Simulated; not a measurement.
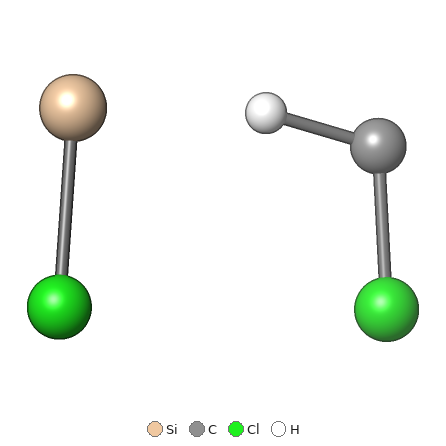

The species has charge +1 and is a spin singlet. The computed structure is the end point of a PBE0-D4/def2-TZVP optimisation. No frequency run is at hand to confirm it as a minimum.

Count the atoms of each element.

CHCl₂Si⁺, 5 atoms: 1 carbon, 1 hydrogen, 2 chlorine and 1 silicon. Judged by distances it falls into 2 fragments: SiCl, CHCl.

How many atoms are distinct by symmetry?

5: 1 Si, 1 C, 1 Cl, 1 Cl, 1 H.

Timing: the PBE0-D4/def2-TZVP run behind this (5 atoms in its input) needed 27 s of wall time on 2 threads of Arm Neoverse V2. The host was shared with other jobs. The program was a development build.
